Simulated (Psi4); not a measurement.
Property calculation of GaH3O (charge +1)

System: GaH3O (GaH2(OH)), charge +1, multiplicity 2.
Method: LRC-wPBEh/aug-cc-pVTZ-DK, UKS, sfX2C (Psi4 1.11).

The geometry is that of the parent species in another charge or spin state. The geometry comes from this level: GFN2-xTB.

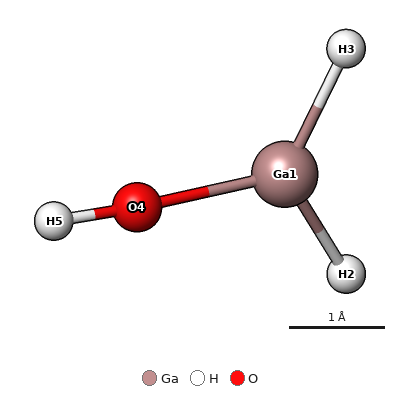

**Figure 1.** The input geometry (ball-and-stick view, seen at a tilt; atoms are numbered from 1 in the order of the input). Sticks mark near contacts. Bond lengths as drawn: Ga–H 1.54 Å, Ga–O 1.68 Å and H–O 0.95 Å.

Input file (job.in)
```
memory 1600 MB

molecule m {
  1 2
  Ga
  H 1 1.54016
  H 1 1.541762 2 125.97665
  O 1 1.682319 2 116.11811 3 179.98872
  H 4 0.950032 2 153.17008 1 179.84619
  symmetry c1
}

set basis aug-cc-pVTZ-DK
set reference uks
set scf_type df
set relativistic x2c

e_tot, wfn = energy("lrc-wpbeh", return_wfn=True)
oeprop(wfn, "LOWDIN_CHARGES", "DIPOLE", title="LRC-WPBEH")
print_variables()
```

Run on 1 thread of Intel Xeon (Granite Rapids), 64 GiB of memory available, shared host.

Launched with:
```bash
psi4 -n 1 job.in job.out
```

Output
```
Psi4 1.11 release

Relativistic analytic gradients are not implemented yet, re-routing to finite differences.

   => Loading Basis Set <=

    Name: AUG-CC-PVTZ-DK
    Role: ORBITAL
    Keyword: BASIS

         ---------------------------------------------------------
                                   SCF
                              UKS Reference
                        1 Threads,   1525 MiB Core
         ---------------------------------------------------------

  ==> Geometry <==

    Molecular point group: c1
    Full point group: C1

    Geometry (in Angstrom), charge = 1, multiplicity = 2:

       Center              X                  Y                   Z               Mass
    ------------   -----------------  -----------------  -----------------  -----------------
         GA          -0.000072548934     0.287203937604     0.141299734943    68.925573500000
         H           -0.000072548934     0.287203937604     1.681459734943     1.007825032230
         H           -0.000072548934     1.534884811126    -0.764416833577     1.007825032230
         O            0.000224834801    -1.223330875025    -0.599295774872    15.994914619570
         H            0.001538458240    -2.048936868212    -1.069331751613     1.007825032230

  Running in c1 symmetry.

  Rotational constants: A =      4.43450  B =      0.38121  C =      0.35104 [cm^-1]
  Rotational constants: A = 132943.01501  B =  11428.50333  C =  10523.81926 [MHz]
  Nuclear repulsion =  113.557010999814011

  Charge       = 1
  Multiplicity = 2
  Electrons    = 41
  Nalpha       = 21
  Nbeta        = 20

  ==> Algorithm <==

  SCF Algorithm Type is DF.
  DIIS enabled.
  MOM disabled.
  Fractional occupation disabled.
  Guess Type is SAD.
  Energy threshold   = 1.00e-06
  Density threshold  = 1.00e-06
  Integral threshold = 1.00e-12

  ==> Primary Basis <==

  Basis Set: AUG-CC-PVTZ-DK
    Blend: AUG-CC-PVTZ-DK
    Number of shells: 60
    Number of basis functions: 174
    Number of Cartesian functions: 199
    Spherical Harmonics?: true
    Max angular momentum: 3

  ==> DFT Potential <==

   => LibXC <=

    Version 7.1.2

   => Composite Functional: LRC-WPBEH <=

    LRC-wPBEh Hyb-GGA Exchange-Correlation Functional

    Deriv               =              1
    GGA                 =           TRUE
    Meta                =          FALSE

    Exchange Hybrid     =           TRUE
    MP2 Hybrid          =          FALSE

   => Exchange Functionals <=

    0.8000   HJS screened exchange PBE version [omega = 0.2000]

   => Exact (HF) Exchange <=

    0.8000            HF,LR [omega = 0.2000]
    0.2000               HF

   => Correlation Functionals <=

    1.0000   Perdew, Burke & Ernzerhof

   => LibXC Density Thresholds  <==

    XC_HYB_GGA_XC_LRC_WPBEH:  1.00E-15

   => Molecular Quadrature <=

    Radial Scheme          =       TREUTLER
    Pruning Scheme         =           NONE
    Nuclear Scheme         =       TREUTLER

    Blocking Scheme        =         OCTREE
    BS radius alpha        =              1
    Pruning alpha          =              1
    Radial Points          =             75
    Spherical Points       =            302
    Total Points           =         110726
    Total Blocks           =            897
    Max Points             =            256
    Max Functions          =            174
    Weights Tolerance      =       1.00E-15

   => Loading Basis Set <=

    Name: (AUG-CC-PVTZ-DK AUX)
    Role: JKFIT
    Keyword: DF_BASIS_SCF

   => Loading Basis Set <=

    Name: (AUG-CC-PVTZ-DK AUX)
    Role: DECON
    Keyword: BASIS_RELATIVISTIC

  ==> Integral Setup <==

  DFHelper Memory: AOs need 0.277 GiB; user supplied 0.626 GiB.
  SCF_SUBTYPE=INCORE selected. In-core MEM_DF algorithm will be used.
  Using in-core AOs.

  ==> MemDFJK: Density-Fitted J/K Matrices <==

    J tasked:                   Yes
    K tasked:                   Yes
    wK tasked:                  Yes
    Omega:                2.000E-01
    Memory [MiB]:               641
    Algorithm:                 Core
    Schwarz Cutoff:           1E-12
    Mask sparsity (%):       0.1453
    Fitting Condition:        1E-10

   => Auxiliary Basis Set <=

  Basis Set: (AUG-CC-PVTZ-DK AUX)
    Blend: DEF2-UNIVERSAL-JKFIT
    Number of shells: 103
    Number of basis functions: 397
    Number of Cartesian functions: 524
    Spherical Harmonics?: true
    Max angular momentum: 5

  Cached 100.0% of DFT collocation blocks in 0.491 [GiB].

 OEINTS: Using relativistic (X2C) overlap, kinetic, and potential integrals.
         ------------------------------------------------------------
         Spin-Free X2C Integrals at the One-Electron Level (SFX2C-1e)
         ------------------------------------------------------------

  ==> X2C Options <==

    Computational Basis: AUG-CC-PVTZ-DK
    X2C Basis: (AUG-CC-PVTZ-DK AUX)
    The X2C Hamiltonian will be computed in the X2C Basis

    Comparing only 174 out of 260 elements of H_Dirac

    The 1-norm of |H_X2C - H_Dirac| is: 501.469518407972

    WARNING: The X2C and Dirac Hamiltonians have substatially different eigenvalues!
             This is probably caused by the recontraction of the basis set.

  Minimum eigenvalue in the overlap matrix is 6.2414198774E-05.
  Reciprocal condition number of the overlap matrix is 7.8092911145E-06.
    Using symmetric orthogonalization.

  ==> Pre-Iterations <==

  SCF Guess: Superposition of Atomic Densities via on-the-fly atomic UHF (no occupation information).

   -------------------------
    Irrep   Nso     Nmo
   -------------------------
     A        174     174
   -------------------------
    Total     174     174
   -------------------------

  ==> Iterations <==

                           Total Energy        Delta E     RMS |[F,P]|

   @DF-UKS iter SAD: -2017.00507062278643   -2.01701e+03   0.00000e+00
   @DF-UKS iter   1: -2018.89224657555178   -1.88718e+00   1.30434e-02 ADIIS/DIIS
   @DF-UKS iter   2: -2012.36513578909808    6.52711e+00   3.79459e-02 ADIIS/DIIS
   @DF-UKS iter   3: -2020.24860890998525   -7.88347e+00   2.53487e-03 ADIIS/DIIS
   @DF-UKS iter   4: -2020.28875267570220   -4.01438e-02   2.50088e-04 ADIIS/DIIS
   @DF-UKS iter   5: -2020.28982929324479   -1.07662e-03   5.47587e-05 DIIS
   @DF-UKS iter   6: -2020.28993364725488   -1.04354e-04   2.22441e-05 DIIS
   @DF-UKS iter   7: -2020.28995655837775   -2.29111e-05   1.47096e-05 DIIS
   @DF-UKS iter   8: -2020.28996169748712   -5.13911e-06   7.32475e-06 DIIS
   @DF-UKS iter   9: -2020.28996410650461   -2.40902e-06   3.66951e-06 DIIS
   @DF-UKS iter  10: -2020.28996496168293   -8.55178e-07   1.64511e-06 DIIS
   @DF-UKS iter  11: -2020.28996530009181   -3.38409e-07   7.76991e-07 DIIS
  Energy and wave function converged.

  ==> Post-Iterations <==

   Electrons on quadrature grid:
      Nalpha   =   20.9999946833 ; deviation = -5.317e-06
      Nbeta    =   19.9999957885 ; deviation = -4.212e-06
      Ntotal   =   40.9999904718 ; deviation = -9.528e-06

   @Spin Contamination Metric:   1.628273373E-02
   @S^2 Expected:                7.500000000E-01
   @S^2 Observed:                7.662827337E-01
   @S   Expected:                5.000000000E-01
   @S   Observed:                5.000000000E-01

    Orbital Energies [Eh]
    ---------------------

    Alpha Occupied:

       1A   -377.611865     2A    -47.365235     3A    -41.262014
       4A    -41.259191     5A    -41.258498     6A    -19.524997
       7A     -6.056197     8A     -4.202247     9A     -4.195183
      10A     -4.194856    11A     -1.387689    12A     -1.185943
      13A     -1.182966    14A     -1.182242    15A     -1.180412
      16A     -1.179584    17A     -0.917232    18A     -0.761961
      19A     -0.747412    20A     -0.701255    21A     -0.663929

    Alpha Virtual:

      22A     -0.200262    23A     -0.158780    24A     -0.119219
      25A     -0.094658    26A     -0.076724    27A     -0.071568
      28A     -0.064251    29A     -0.049172    30A     -0.046343
      31A     -0.043186    32A     -0.029021    33A     -0.026393
      34A     -0.010164    35A     -0.007513    36A      0.013365
      37A      0.024017    38A      0.036088    39A      0.054903
      40A      0.063874    41A      0.076311    42A      0.084424
      43A      0.088769    44A      0.089866    45A      0.108062
      46A      0.142801    47A      0.147519    48A      0.151699
      49A      0.162746    50A      0.166554    51A      0.173876
      52A      0.200215    53A      0.212456    54A      0.230102
      55A      0.231881    56A      0.243167    57A      0.274303
      58A      0.275772    59A      0.302428    60A      0.308883
      61A      0.314851    62A      0.319120    63A      0.344342
      64A      0.357004    65A      0.386475    66A      0.400907
      67A      0.446685    68A      0.464072    69A      0.494631
      70A      0.499230    71A      0.517189    72A      0.542545
      73A      0.571608    74A      0.599880    75A      0.669265
      76A      0.686494    77A      0.696629    78A      0.719950
      79A      0.738388    80A      0.742596    81A      0.766198
      82A      0.768056    83A      0.770528    84A      0.782405
      85A      0.783814    86A      0.786593    87A      0.818584
      88A      0.826866    89A      0.859538    90A      0.863721
      91A      0.902556    92A      0.912576    93A      0.942901
      94A      0.944094    95A      0.951478    96A      0.985402
      97A      1.018711    98A      1.031124    99A      1.091967
     100A      1.094052   101A      1.117349   102A      1.181876
     103A      1.237467   104A      1.310782   105A      1.328015
     106A      1.341745   107A      1.389853   108A      1.413757
     109A      1.428674   110A      1.441471   111A      1.569323
     112A      1.613462   113A      1.673359   114A      1.719122
     115A      1.731811   116A      1.753759   117A      1.837087
     118A      1.889070   119A      1.990648   120A      2.023054
     121A      2.077702   122A      2.116250   123A      2.163724
     124A      2.179886   125A      2.261426   126A      2.322790
     127A      2.333021   128A      2.629291   129A      2.690598
     130A      2.765320   131A      2.867304   132A      2.951446
     133A      3.479372   134A      3.524130   135A      3.528980
     136A      3.538008   137A      3.539176   138A      3.589386
     139A      3.630997   140A      3.679376   141A      3.714838
     142A      3.744116   143A      3.770563   144A      3.805081
     145A      3.823830   146A      3.825918   147A      3.834271
     148A      3.897955   149A      3.913380   150A      4.040107
     151A      4.180912   152A      4.203552   153A      4.232006
     154A      4.268843   155A      4.491247   156A      4.586997
     157A      4.674774   158A      5.063644   159A      5.136546
     160A      5.320464   161A      5.750462   162A      5.866685
     163A      5.882102   164A      6.069911   165A      6.109145
     166A      6.410218   167A      6.445691   168A      6.577479
     169A      6.668218   170A      6.717756   171A      6.728342
     172A      7.198591   173A      7.655274   174A     13.597001

    Beta Occupied:

       1A   -377.611953     2A    -47.364354     3A    -41.261798
       4A    -41.257851     5A    -41.257542     6A    -19.511776
       7A     -6.054777     8A     -4.202100     9A     -4.192942
      10A     -4.192285    11A     -1.355108    12A     -1.183999
      13A     -1.182138    14A     -1.179672    15A     -1.176508
      16A     -1.175859    17A     -0.907555    18A     -0.721253
      19A     -0.688129    20A     -0.655209

    Beta Virtual:

      21A     -0.401832    22A     -0.200059    23A     -0.145591
      24A     -0.108952    25A     -0.090128    26A     -0.074767
      27A     -0.070147    28A     -0.064459    29A     -0.043547
      30A     -0.042872    31A     -0.042586    32A     -0.028046
      33A     -0.025907    34A     -0.003879    35A     -0.003424
      36A      0.016405    37A      0.025039    38A      0.040648
      39A      0.055252    40A      0.072587    41A      0.077518
      42A      0.089124    43A      0.091907    44A      0.096268
      45A      0.108818    46A      0.144317    47A      0.149905
      48A      0.158757    49A      0.164816    50A      0.168507
      51A      0.177110    52A      0.202288    53A      0.213523
      54A      0.231861    55A      0.235998    56A      0.245324
      57A      0.276676    58A      0.279217    59A      0.309955
      60A      0.311628    61A      0.317917    62A      0.319449
      63A      0.345773    64A      0.364230    65A      0.388795
      66A      0.408701    67A      0.451285    68A      0.478628
      69A      0.506245    70A      0.506307    71A      0.517619
      72A      0.549397    73A      0.582936    74A      0.604432
      75A      0.678414    76A      0.698246    77A      0.704384
      78A      0.729494    79A      0.746229    80A      0.754705
      81A      0.773055    82A      0.773465    83A      0.781051
      84A      0.790608    85A      0.793237    86A      0.796986
      87A      0.821497    88A      0.837078    89A      0.867850
      90A      0.869561    91A      0.907718    92A      0.920836
      93A      0.947416    94A      0.953579    95A      0.958911
      96A      1.001842    97A      1.022057    98A      1.037382
      99A      1.095102   100A      1.104985   101A      1.121409
     102A      1.182448   103A      1.246483   104A      1.317082
     105A      1.337671   106A      1.349030   107A      1.391060
     108A      1.421340   109A      1.437708   110A      1.452836
     111A      1.584898   112A      1.621377   113A      1.689160
     114A      1.734650   115A      1.740982   116A      1.768427
     117A      1.861447   118A      1.912767   119A      1.989985
     120A      2.027474   121A      2.084503   122A      2.126632
     123A      2.166644   124A      2.189680   125A      2.267200
     126A      2.328283   127A      2.355263   128A      2.630889
     129A      2.729686   130A      2.782051   131A      2.909789
     132A      2.962672   133A      3.520452   134A      3.564109
     135A      3.569074   136A      3.574815   137A      3.576819
     138A      3.620656   139A      3.666724   140A      3.682489
     141A      3.726378   142A      3.781418   143A      3.783146
     144A      3.826099   145A      3.867343   146A      3.871875
     147A      3.883127   148A      3.934096   149A      3.953224
     150A      4.078931   151A      4.179808   152A      4.218590
     153A      4.244550   154A      4.307347   155A      4.525294
     156A      4.590684   157A      4.716918   158A      5.065135
     159A      5.152231   160A      5.325676   161A      5.760649
     162A      5.900534   163A      5.916472   164A      6.092387
     165A      6.134504   166A      6.456326   167A      6.495216
     168A      6.583846   169A      6.706842   170A      6.723422
     171A      6.762864   172A      7.210697   173A      7.665950
     174A     13.615116

    Final Occupation by Irrep:
              A
    DOCC [    20 ]
    SOCC [     1 ]
    NA   [    21 ]
    NB   [    20 ]

  @DF-UKS Final Energy: -2020.28996530009181

   => Energetics <=

    Nuclear Repulsion Energy =            113.5570109998140111
    One-Electron Energy =               -3028.0604590854454727
    Two-Electron Energy =                 959.1241198108126582
    DFT Exchange-Correlation Energy =     -64.9106370252726634
    Empirical Dispersion Energy =           0.0000000000000000
    VV10 Nonlocal Energy =                  0.0000000000000000
    Total Energy =                      -2020.2899653000915805

  UHF NO Occupations:
  HONO-2 :   19  A 1.9964251
  HONO-1 :   20  A 1.9958798
  HONO-0 :   21  A 1.0000000
  LUNO+0 :   22  A 0.0041202
  LUNO+1 :   23  A 0.0035749
  LUNO+2 :   24  A 0.0002045
  LUNO+3 :   25  A 0.0001735

Computation Completed

Properties will be evaluated at   0.000000,   0.000000,   0.000000 [a0]

Properties computed using the SCF density matrix

 Multipole Moments:

 ------------------------------------------------------------------------------------
     Multipole            Electronic (a.u.)      Nuclear  (a.u.)        Total (a.u.)
 ------------------------------------------------------------------------------------

 L = 1.  Multiply by 2.5417464519 to convert [e a0] to [Debye]
 Dipole X            :         -0.0008966            0.0017821            0.0008854
 Dipole Y            :          1.9015186           -2.0979230           -0.1964044
 Dipole Z            :          0.9101903           -1.0702715           -0.1600812
 Magnitude           :                                                    0.2533801

 ------------------------------------------------------------------------------------

	total time  =         15 seconds =       0.25 minutes

Properties will be evaluated at   0.000000,   0.000000,   0.000000 [a0]

Properties computed using the LRC-WPBEH density matrix

 Multipole Moments:

 ------------------------------------------------------------------------------------
     Multipole            Electronic (a.u.)      Nuclear  (a.u.)        Total (a.u.)
 ------------------------------------------------------------------------------------

 L = 1.  Multiply by 2.5417464519 to convert [e a0] to [Debye]
 Dipole X            :         -0.0008966            0.0017821            0.0008854
 Dipole Y            :          1.9015186           -2.0979230           -0.1964044
 Dipole Z            :          0.9101903           -1.0702715           -0.1600812
 Magnitude           :                                                    0.2533801

 ------------------------------------------------------------------------------------
  Lowdin Charges: (a.u.)
   Center  Symbol    Alpha    Beta     Spin     Total
       1    GA    14.97191 14.75334  0.21858  1.27475
       2     H     0.67231  0.49962  0.17269 -0.17192
       3     H     0.67452  0.49362  0.18089 -0.16814
       4     O     3.90100  3.52465  0.37635  0.57435
       5     H     0.78026  0.72877  0.05150 -0.50903

  Total alpha = 21.00000, Total beta = 20.00000, Total charge =  1.00000

  Variable Map:
  ----------------------------------------------------------------------------
  "CURRENT ENERGY"              =>   -2020.289965300092
  "CURRENT REFERENCE ENERGY"    =>   -2020.289965300092
  "DD SOLVATION ENERGY"         =>       0.000000000000
  "DFT FUNCTIONAL TOTAL ENERGY" =>   -2020.289965300092
  "DFT TOTAL ENERGY"            =>   -2020.289965300092
  "DFT VV10 ENERGY"             =>       0.000000000000
  "DFT XC ENERGY"               =>     -64.910637025273
  "GRID ELECTRONS ALPHA"        =>      20.999994683275
  "GRID ELECTRONS BETA"         =>      19.999995788495
  "GRID ELECTRONS TOTAL"        =>      40.999990471770
  "NUCLEAR REPULSION ENERGY"    =>     113.557010999814
  "ONE-ELECTRON ENERGY"         =>   -3028.060459085445
  "PCM POLARIZATION ENERGY"     =>       0.000000000000
  "PE ENERGY"                   =>       0.000000000000
  "SCF ITERATION ENERGY"        =>   -2020.289965300092
  "SCF ITERATIONS"              =>      11.000000000000
  "SCF TOTAL ENERGY"            =>   -2020.289965300092
  "TWO-ELECTRON ENERGY"         =>     959.124119810813
  "XC GRID RADIAL POINTS"       =>      75.000000000000
  "XC GRID SPHERICAL POINTS"    =>     302.000000000000
  "XC GRID TOTAL POINTS"        =>  110726.000000000000

  Array Variable Map:
  ----------------------------------------------------------------------------
  "CURRENT DIPOLE"              =>       0.000885417424 ... -0.160081167356 1 by 3
  "LRC-WPBEH DIPOLE"            =>       0.000885417424 ... -0.160081167356 1 by 3
  "SCF DIPOLE"                  =>       0.000885417424 ... -0.160081167356 1 by 3
  "SCF TOTAL ENERGIES"          =>   -2017.005070622786 ... -2020.289965300092 1 by 12

    Psi4 run time: 0:00:15.43
```

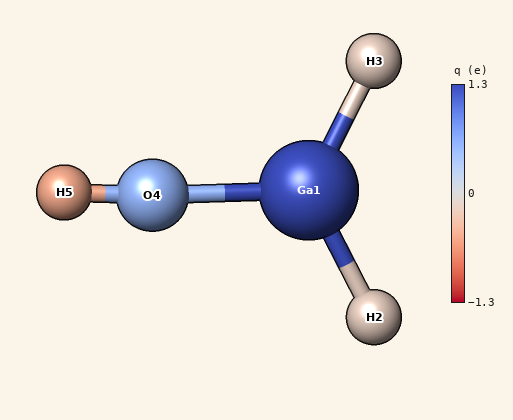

**Figure 2.** Löwdin charges, as the colour of each atom (ball-and-stick view, seen on its broad side; atoms are numbered from 1 in the order of the input). By element: Ga +1.27, H −0.51 to −0.17 and O +0.57 e.

Summary

- outcome: converged
- total energy: −2020.289965 hartree
- basis functions: 174
- ⟨S²⟩: 0.766
- wall time: 17 s
- peak memory: 1.4 GiB
